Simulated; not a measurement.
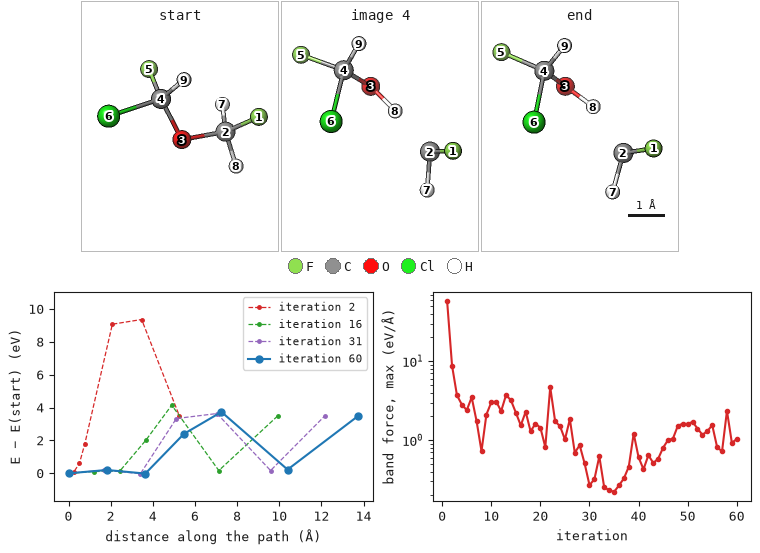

A search for the minimum-energy path of C$_{2}$H$_{3}$ClF$_{2}$O by the nudged elastic band. Images are numbered from 0 (start) to 6 (end). The plot follows the band through its iterations. The picture is a ball-and-stick view, seen at a tilt.

Computed with UKS PBE0/6-31G* in the program. Settings: 5 movable images; climbing image; force threshold 0.05 eV/Å; iteration limit 60; spring constant 0.5 eV/Å²; starting path through a guess of the saddle point.

Judge this run.

The result isn't final. The band hadn't converged when the run stopped after 60 iterations. The largest component of the band force went from 58 to 1 eV/Å. The barrier read from it is provisional: over the last two iterations the highest image moved from 3.66 eV to 3.74 eV. The largest force component is 0.01 eV/Å at the start and 0.61 eV/Å at the end; an end with forces this large is no minimum, and the barrier measured from it can be far off. The first iteration put the highest image at 23.74 eV. Relative to the start the highest point is image 4 at +3.74 eV and the end lies at +3.49 eV, but the profile dips to −0.01 eV at image 2 on the way, so there may be more than one step; on an unconverged band the side maxima are provisional.

The run took 24 min on 2 threads of Arm Neoverse V1, with other jobs on the host, peak memory 0.39 GiB.
